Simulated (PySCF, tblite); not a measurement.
**C₅H₁₂AlClO₂: geometry, infrared bands and NMR shifts**

Aim: predict the infrared bands and NMR shifts of C₅H₁₂AlClO₂ (`C=C(COC)[O+](C)[AlH2-][Cl]`).

Programs: tblite 0.8.0 and PySCF 2.14.0, with density-fitted response routines of our own. Each step states its level of theory. These are calculated values for one molecule in the gas phase, unless marked as measured. Atoms count from 0, in the outputs and in this text.

**1. Starting geometry**

21 atoms, charge 0, multiplicity 1; geometry from: force field or distance geometry start.

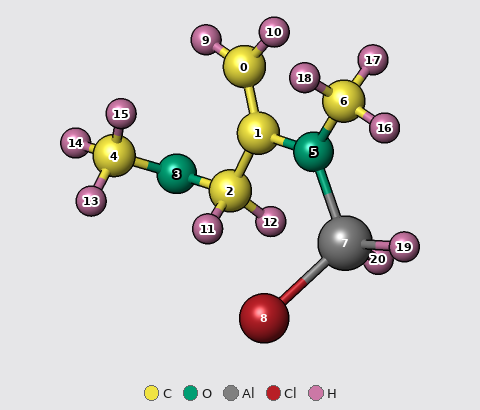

As it starts; carbon yellow, oxygen teal, aluminium grey, chlorine red, hydrogen pink, atoms numbered; sticks join atoms by distance.

**2. Relaxing the molecule with GFN2-xTB**

The job: settings as JSON, then the geometry in Å.

```
{"job": {"kind": "relax", "xc": "GFN2-xTB", "basis": "xTB"}, "charge": 0, "multiplicity": 1}
C      0.211400    -1.543600    -0.724600
C     -0.048100    -0.512000     0.034300
C     -1.265300     0.191900     0.322800
O     -2.366200    -0.260800    -0.357700
C     -2.435800    -0.034300    -1.699900
O      1.103700    -0.011400     0.730700
C      2.388300    -0.560200     0.492100
Al     0.920500     1.378200     1.944200
Cl     0.135300     3.223100     1.051100
H     -0.478300    -2.100800    -1.332300
H      1.248800    -1.912500    -0.773000
H     -1.125800     1.261400    -0.001900
H     -1.523800     0.242600     1.430300
H     -2.464500     1.086900    -1.913400
H     -3.389300    -0.464500    -2.115100
H     -1.540300    -0.405500    -2.189000
H      3.115000    -0.004400     1.133900
H      2.464700    -1.631400     0.832900
H      2.669800    -0.465500    -0.558600
H      2.386400     1.728900     2.501200
H     -0.015300     0.810700     3.132700
```

Launch:

```
$ OMP_NUM_THREADS=1 python probes_run.py task.json out
```

This one command runs all jobs of the session in turn.

Log:

```text
step      E/eV     max force
  0    -833.03772    2.972
  1    -833.47924    1.940
  2    -833.63242    1.277
  3    -833.73124    0.780
  4    -833.77610    0.636
  5    -833.81434    0.465
  6    -833.84166    0.412
  7    -833.87017    0.449
  8    -833.89730    0.529
  9    -833.91967    0.431
 10    -833.93559    0.267
 11    -833.94618    0.285
 12    -833.95485    0.291
 13    -833.96295    0.224
 14    -833.96916    0.161
 15    -833.97262    0.121
 16    -833.97481    0.106
 17    -833.97702    0.119
 18    -833.97968    0.129
 19    -833.98289    0.152
 20    -833.98595    0.123
 21    -833.98819    0.094
 22    -833.98954    0.078
 23    -833.99039    0.061
 24    -833.99106    0.051
 25    -833.99175    0.063
 26    -833.99258    0.087
 27    -833.99358    0.087
 28    -833.99462    0.067
 29    -833.99558    0.081
 30    -833.99650    0.079
 31    -833.99748    0.082
 32    -833.99847    0.076
 33    -833.99930    0.062
 34    -833.99994    0.063
 35    -834.00052    0.059
 36    -834.00119    0.057
 37    -834.00198    0.060
 38    -834.00280    0.067
 39    -834.00354    0.059
 40    -834.00420    0.058
 41    -834.00485    0.053
 42    -834.00562    0.071
 43    -834.00668    0.099
 44    -834.00819    0.107
 45    -834.01024    0.097
 46    -834.01268    0.107
 47    -834.01518    0.105
 48    -834.01763    0.108
 49    -834.02012    0.117
 50    -834.02226    0.096
 51    -834.02389    0.084
 52    -834.02490    0.115
 53    -834.02622    0.144
 54    -834.02794    0.101
 55    -834.03125    0.069
 56    -834.03287    0.082
 57    -834.03445    0.092
 58    -834.03570    0.086
 59    -834.03712    0.095
 60    -834.03830    0.105
 61    -834.03924    0.081
 62    -834.04012    0.073
 63    -834.04099    0.074
 64    -834.04208    0.101
 65    -834.04343    0.107
 66    -834.04493    0.085
 67    -834.04673    0.101
 68    -834.04916    0.129
 69    -834.05234    0.165
 70    -834.05569    0.132
 71    -834.05837    0.090
 72    -834.06040    0.096
 73    -834.06213    0.143
 74    -834.06382    0.144
 75    -834.06521    0.088
 76    -834.06622    0.064
 77    -834.06700    0.067
 78    -834.06773    0.083
 79    -834.06837    0.072
 80    -834.06889    0.049
 81    -834.06934    0.050
 82    -834.06976    0.051
 83    -834.07015    0.043
 84    -834.07048    0.040
 85    -834.07072    0.035
 86    -834.07092    0.036
 87    -834.07110    0.038
 88    -834.07126    0.036
 89    -834.07141    0.033
 90    -834.07153    0.028
 91    -834.07162    0.023
 92    -834.07170    0.023
 93    -834.07177    0.025
 94    -834.07185    0.023
 95    -834.07192    0.021
 96    -834.07200    0.017
 97    -834.07209    0.025
 98    -834.07220    0.029
 99    -834.07236    0.028
100    -834.07253    0.028
101    -834.07269    0.025
102    -834.07285    0.033
103    -834.07304    0.038
104    -834.07324    0.031
105    -834.07343    0.028
106    -834.07359    0.026
107    -834.07371    0.024
108    -834.07381    0.021
109    -834.07388    0.017
110    -834.07393    0.015
111    -834.07398    0.015
112    -834.07404    0.016
113    -834.07411    0.018
114    -834.07416    0.019
115    -834.07420    0.018
116    -834.07423    0.014
117    -834.07428    0.015
118    -834.07432    0.014
119    -834.07435    0.010
120    -834.07437    0.010
121    -834.07438    0.009
```

Along the way: (not every step is listed)

```tsv
step	energy from step 0 (eV)	largest force (eV/Å)
0	0.0000	2.9724
1	-0.4415	1.9398
2	-0.5947	1.2766
3	-0.6935	0.7800
4	-0.7384	0.6363
5	-0.7766	0.4653
6	-0.8039	0.4117
7	-0.8324	0.4489
8	-0.8596	0.5291
18	-0.9420	0.1294
28	-0.9569	0.0668
38	-0.9651	0.0671
48	-0.9799	0.1078
58	-0.9980	0.0862
68	-1.0114	0.1287
78	-1.0300	0.0833
88	-1.0335	0.0358
98	-1.0345	0.0288
108	-1.0361	0.0206
116	-1.0365	0.0141
117	-1.0366	0.0153
118	-1.0366	0.0144
119	-1.0366	0.0104
120	-1.0367	0.0099
121	-1.0367	0.0085
```

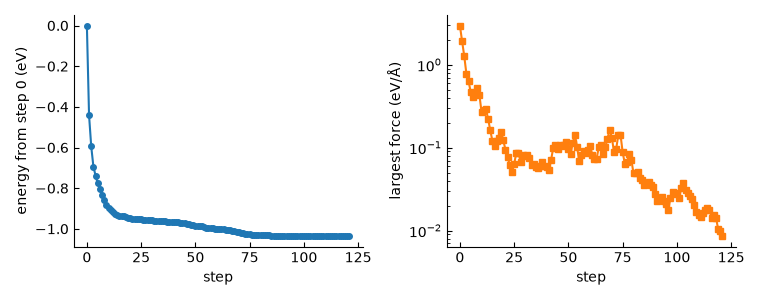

Energy and largest force along the relaxation.

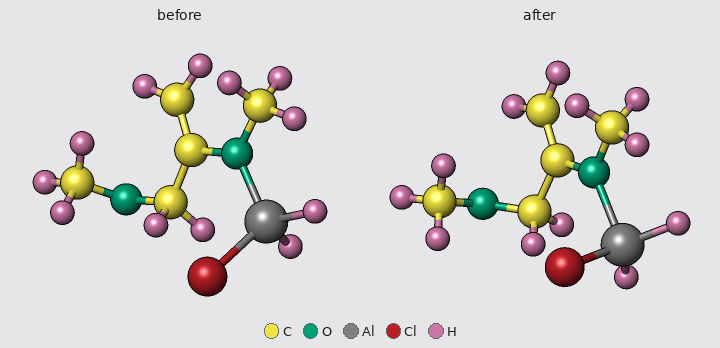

Before and after, at one scale.

Close pairs (by a distance rule), those that changed most:

```tsv
bond	before (Å)	after (Å)	change (Å)
Al7–Cl8	2.195	2.052	-0.143
O5–Al7	1.854	1.994	+0.141
C1–C2	1.435	1.513	+0.078
Al7–H20	1.616	1.547	-0.069
C1–O5	1.436	1.381	-0.055
Al7–H19	1.607	1.555	-0.051
O3–C4	1.363	1.410	+0.047
C4–H13	1.142	1.096	-0.046
```

The end geometry stands in the next job.

**3. Infrared spectrum with GFN2-xTB**

The job: settings as JSON, then the geometry in Å.

```
{"job": {"kind": "ir", "xc": "GFN2-xTB", "basis": "xTB"}, "charge": 0, "multiplicity": 1}
C      0.186260    -1.819769    -0.565395
C      0.003952    -0.733486     0.168526
C     -1.371039    -0.174575     0.462025
O     -2.329118    -0.516023    -0.498450
C     -2.223645     0.220684    -1.696182
O      1.007792     0.025689     0.736226
C      2.335058    -0.307361     0.366532
Al     0.878342     1.616425     1.932377
Cl     0.792562     3.151750     0.573455
H     -0.679922    -2.325753    -0.951111
H      1.141948    -2.246749    -0.803024
H     -1.280859     0.920539     0.564342
H     -1.732199    -0.581304     1.412492
H     -2.307850     1.296046    -1.503085
H     -3.049813    -0.101761    -2.326365
H     -1.275509     0.026419    -2.209021
H      2.976994     0.446708     0.824171
H      2.607000    -1.294475     0.746514
H      2.447660    -0.277031    -0.719424
H      2.240463     1.410967     2.654849
H     -0.376995     1.280003     2.771119
```

Log:

```text
mode    cm-1     km/mol
  1      26.4      1.57
  2      35.9      0.52
  3      60.7      0.90
  4     104.8      1.75
  5     129.6      2.28
  6     151.7      1.68
  7     178.4      1.29
  8     202.1      3.93
  9     248.5     16.81
 10     258.3      1.69
 11     278.8      9.24
 12     351.6      3.05
 13     384.1      2.62
 14     420.6     47.32
 15     442.3     10.51
 16     487.5      8.76
 17     508.6      7.61
 18     546.5     51.36
 19     580.2     14.33
 20     685.8    642.56
 21     714.5      8.30
 22     850.1    322.66
 23     867.0    123.05
 24     876.7     34.59
 25     928.0     51.46
 26     953.3     17.29
 27     992.2     14.52
 28    1046.8     36.20
 29    1115.7     73.68
 30    1122.3      0.63
 31    1129.1     13.97
 32    1145.7      3.68
 33    1146.6     41.35
 34    1200.1     62.94
 35    1245.1     26.80
 36    1307.9     10.90
 37    1375.2      6.48
 38    1398.1     14.31
 39    1402.7      0.49
 40    1414.6      5.21
 41    1441.4     13.35
 42    1466.2      9.01
 43    1469.0      9.75
 44    1485.7      5.28
 45    1710.7    130.57
 46    1726.6    351.94
 47    1779.4    195.43
 48    2827.1     57.57
 49    2918.2     38.13
 50    2936.1     26.02
 51    2942.2     19.09
 52    2976.8     16.10
 53    2979.9      9.28
 54    2992.8      1.97
 55    3033.3     14.63
 56    3138.5      2.95
 57    3167.1     10.73
```

Which atoms move in the most intense modes:

```tsv
cm⁻¹	km/mol	atoms
686	642.6	H19 58 %, H20 31 %
850	322.7	H20 44 %, H19 43 %
867	123.0	C0 19 %, C2 18 %, O5 15 %, H9 15 %
1116	73.7	O3 31 %, C2 20 %, C4 19 %
1200	62.9	C1 48 %, O5 13 %, H11 10 %
1711	130.6	C1 55 %, C0 38 %
1727	351.9	H19 88 %
1779	195.4	H20 89 %
```

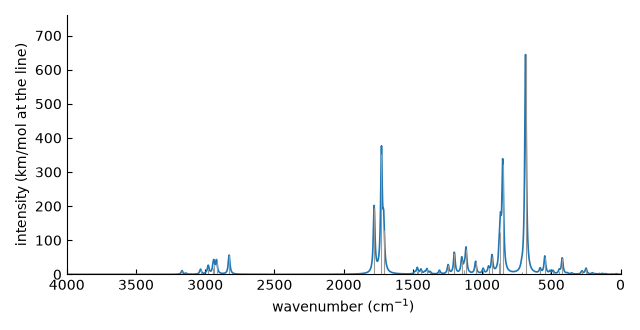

The infrared spectrum from these modes, unscaled. Lines are broadened to a width of 14 cm⁻¹ (Lorentzian).

**4. Shielding tensors: PBE0/pcSseg-1**

Settings changed since step 3:

```diff
@@ -1,2 +1,2 @@
-{"job": {"kind": "ir", "xc": "GFN2-xTB", "basis": "xTB"}, "charge": 0, "multiplicity": 1}
+{"job": {"kind": "nmr", "xc": "PBE0", "basis": "pcSseg-1"}, "charge": 0, "multiplicity": 1}
 C      0.186260    -1.819769    -0.565395
```

With the program's defaults for keys left out, this is: GIAO PBE0/pcSseg-1 NMR shielding, non-relativistic, gas phase.

Log:

```text
coarse grid: 18296 points
cycle   1  E = -1049.9472351632  dE =  1.032e+00  |g| = 6.664e-01  |ddm| = 3.943e+00
cycle   2  E = -1049.8764262412  dE =  7.081e-02  |g| = 9.153e-01  |ddm| = 1.442e+00
cycle   3  E = -1050.0342187890  dE = -1.578e-01  |g| = 1.275e-01  |ddm| = 9.311e-01
cycle   4  E = -1050.0371112377  dE = -2.892e-03  |g| = 5.468e-02  |ddm| = 1.444e-01
cycle   5  E = -1050.0376382727  dE = -5.270e-04  |g| = 1.798e-02  |ddm| = 4.721e-02
cycle   6  E = -1050.0376975804  dE = -5.931e-05  |g| = 4.283e-03  |ddm| = 1.534e-02
cycle   7  E = -1050.0377015146  dE = -3.934e-06  |g| = 9.152e-04  |ddm| = 4.520e-03
final grid: 166560 points
cycle   8  E = -1050.1116814766  dE = -5.238e-05  |g| = 1.510e-02  |ddm| = 3.480e-02
cycle   9  E = -1050.1116381994  dE =  4.328e-05  |g| = 2.183e-02  |ddm| = 2.108e-02
cycle  10  E = -1050.1117219805  dE = -8.378e-05  |g| = 2.051e-03  |ddm| = 1.338e-02
cycle  11  E = -1050.1117229032  dE = -9.227e-07  |g| = 4.750e-04  |ddm| = 2.021e-03
cycle  12  E = -1050.1117229425  dE = -3.935e-08  |g| = 2.182e-04  |ddm| = 5.256e-04
cycle  13  E = -1050.1117229527  dE = -1.017e-08  |g| = 3.019e-05  |ddm| = 1.946e-04
cycle  14  E = -1050.1117229529  dE = -1.744e-10  |g| = 7.858e-06  |ddm| = 3.577e-05
converged SCF energy = -1050.1117229529

GIAO shielding tensors (ppm)
atom      isotropic    diamagn.    paramagn.     s11        s22        s33       span
  0 C       94.404     257.623    -163.219     -0.383     99.900    183.695    184.078
  1 C       20.398     260.310    -239.913    -86.146     60.198     87.141    173.287
  2 C      109.944     247.893    -137.949     84.207     96.129    149.495     65.288
  3 O      310.200     393.130     -82.930    275.570    311.941    343.090     67.520
  4 C      128.249     247.336    -119.087     91.569    109.554    183.625     92.056
  5 O      236.689     405.413    -168.724    150.005    278.246    281.815    131.810
  6 C      125.630     246.285    -120.655     94.708    105.619    176.563     81.855
  7 Al     408.272     796.452    -388.180    385.732    397.114    441.969     56.237
  8 Cl     986.043    1150.801    -164.758    874.960   1022.639   1060.531    185.571
  9 H       26.564      32.188      -5.624     23.676     25.694     30.322      6.646
 10 H       27.014      32.651      -5.637     23.961     25.008     32.073      8.112
 11 H       27.431      33.488      -6.057     21.410     26.841     34.041     12.631
 12 H       26.846      30.177      -3.331     22.269     27.165     31.103      8.834
 13 H       28.492      30.066      -1.574     24.991     26.628     33.858      8.867
 14 H       27.990      28.323      -0.334     23.773     25.521     34.676     10.903
 15 H       28.110      32.068      -3.958     24.550     27.239     32.542      7.992
 16 H       26.525      29.939      -3.414     21.563     27.013     31.000      9.437
 17 H       27.740      29.742      -2.002     23.908     25.132     34.179     10.271
 18 H       27.990      31.173      -3.183     24.880     25.531     33.559      8.679
 19 H       27.441      30.157      -2.716     23.745     26.201     32.377      8.632
 20 H       27.457      30.477      -3.021     23.578     26.823     31.969      8.390
```

It took 2.2 min on 1 thread of AMD EPYC, shared host; peak memory 1.1 GiB.

The references, computed at this level on geometries of the same kind, shield at (ppm): ¹H TMS 31.72, ¹³C TMS 186.9, ¹⁷O H2O 336.1, ²⁷Al AlH4- 490.0, ³⁵Cl HCl 950. Their shielding less the atom's gives the shift. The references are single molecules in the gas phase, so shifts against H2O, NH3 or PH3 are not on the usual liquid scales. Shifts against hydride references such as AlH4− lie on their own scale. Atoms listed in one row are averaged.

```tsv
atoms	environment	σ (ppm)	δ (ppm)
C1	fully substituted alkene carbon	20.4	166.5
C0	terminal =CH2 carbon	94.4	92.5
C2	allylic sp3 CH2 bonded to O	109.9	77.0
C6	methyl carbon bonded to O	125.6	61.3
C4	methyl carbon bonded to O	128.2	58.7
H9	hydrogen on a terminal =CH2 carbon	26.56	5.15
H10	hydrogen on a terminal =CH2 carbon	27.01	4.70
H11, H12	hydrogen on an allylic sp3 CH2 bonded to O	27.14	4.58
H16, H17, H18	hydrogen on a methyl carbon bonded to O	27.42	4.30
H19, H20	hydrogen on an aluminium bonded to Cl, O	27.45	4.27
H13, H14, H15	hydrogen on a methyl carbon bonded to O	28.20	3.52
O5	donor oxygen of a Lewis adduct	236.7	99.4
O3	ether oxygen	310.2	25.9
Al7	aluminium bonded to Cl, O, 2 H	408.3	81.7
Cl8	chlorine bonded to Al	986	-36
```

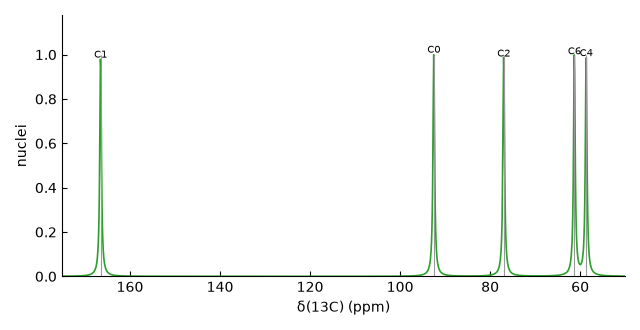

¹³C lines at the computed shifts, without couplings. Lines are broadened to a width of 0.43 ppm (Lorentzian).

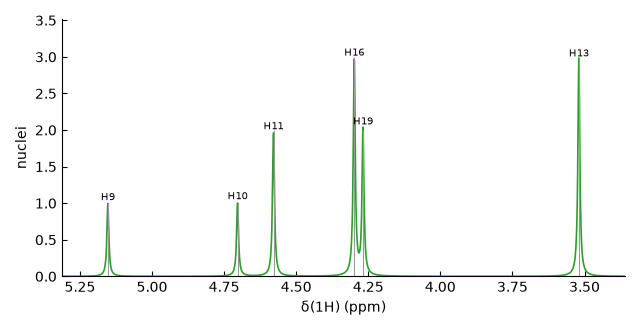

¹H lines at the computed shifts, without couplings. Lines are broadened to a width of 0.01 ppm (Lorentzian).

The run also stored atomic charges by several schemes (e):

```tsv
atoms	Mulliken	IAO	Hirshfeld	ESP fit
C0	-0.16	-0.39	-0.13	-0.55
C1	0.04	0.18	0.09	0.21
C2	0.13	-0.05	0.01	0.00
O3	-0.51	-0.38	-0.13	-0.33
C4	-0.04	-0.21	-0.04	-0.12
O5	-0.65	-0.28	-0.02	-0.11
C6	-0.04	-0.21	-0.01	-0.26
Al7	0.83	0.66	0.34	0.70
Cl8	-0.41	-0.40	-0.24	-0.36
```

Hirshfeld charges:

C0 -0.13; C1 0.09; C2 0.01; O3 -0.13; C4 -0.04; O5 -0.02; C6 -0.01; Al7 0.34; Cl8 -0.24; H9 0.06; H10 0.05; H11 0.03; H12 0.06; H13 0.04; H14 0.05; H15 0.03; H16 0.06; H17 0.06; H18 0.06; H19 -0.19; H20 -0.18

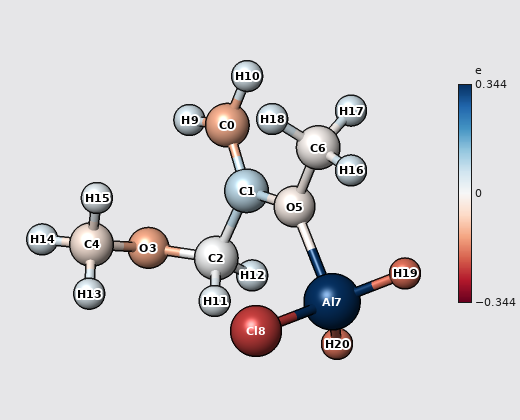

Hirshfeld charges, as colours on the atoms.

Mayer bond orders: C0–C1 1.93, C1–C2 0.99, C2–O3 0.96, O3–C4 0.91, C1–O5 0.79, O5–C6 0.82, O5–Al7 0.26, Al7–Cl8 0.92.

Orbitals, density, ELF and potential are computed afterwards from the orbital file.

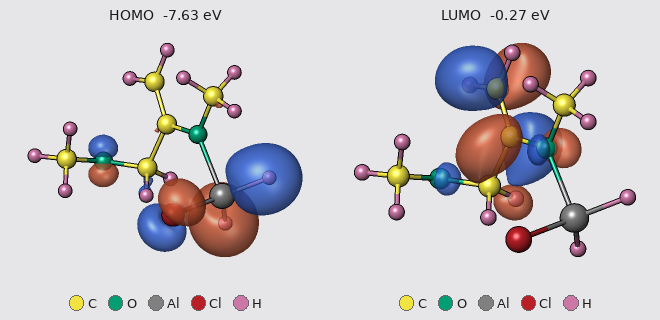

PBE0/pcSseg-1 orbitals near the gap, drawn at the value that encloses 70 % of each; the two colours are the two signs.

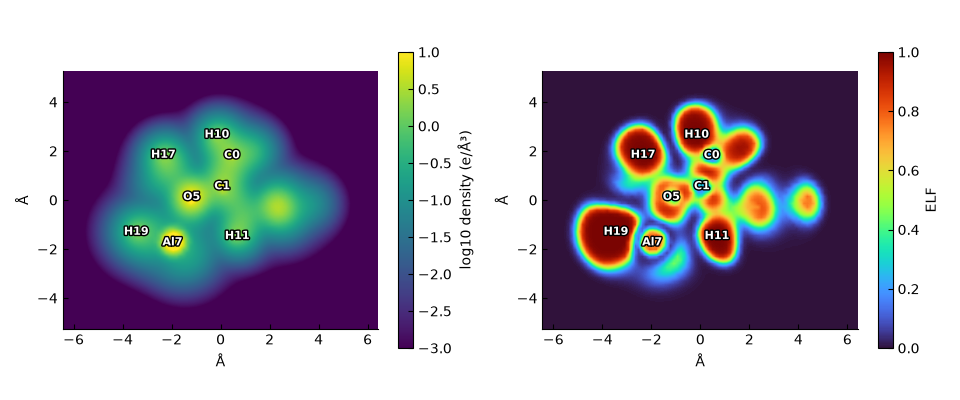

Density (left) and ELF (right) in a plane through or near 8 of the atoms.

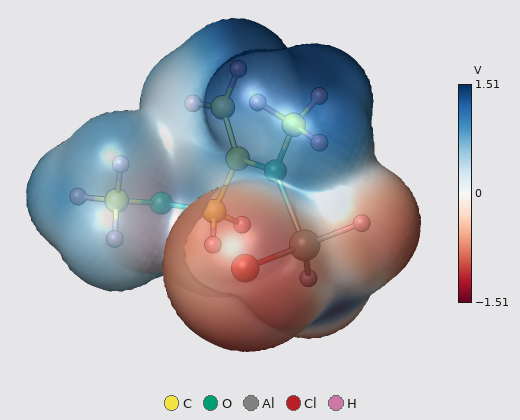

The potential that a unit positive charge feels on the 0.002 e/bohr³ surface, from -1.10 V near O3 to 1.51 V near H10.

**5. Results**

```
                                 quantity                                   value
strongest single infrared mode (GFN2-xTB)                    686 cm⁻¹, 643 km/mol
             zero-point energy (GFN2-xTB)                           99.1 kcal/mol
   ¹³C shifts against TMS (PBE0/pcSseg-1)       166.5, 92.5, 77.0, 61.3, 58.7 ppm
    ¹H shifts against TMS (PBE0/pcSseg-1)  5.15, 4.70, 4.58, 4.30, 4.27, 3.52 ppm
   ¹⁷O shifts against H2O (PBE0/pcSseg-1)                          99.4, 25.9 ppm
²⁷Al shifts against AlH4- (PBE0/pcSseg-1)                                81.7 ppm
  ³⁵Cl shifts against HCl (PBE0/pcSseg-1)                                 -36 ppm
    surface potential, least and greatest                      -1.10 V and 1.51 V
```

Over 121 steps the energy fell by 1.037 eV; of the bonded pairs, Al7–Cl8 changed most, 2.195 to 2.052 Å. No mode is imaginary among the 57: a minimum at this level. The strongest single mode, at 686 cm⁻¹, moves mainly H19 and H20. GFN2-xTB is a fitted tight-binding method: band positions and strengths are rough. Its intensities can rank the bands wrongly.
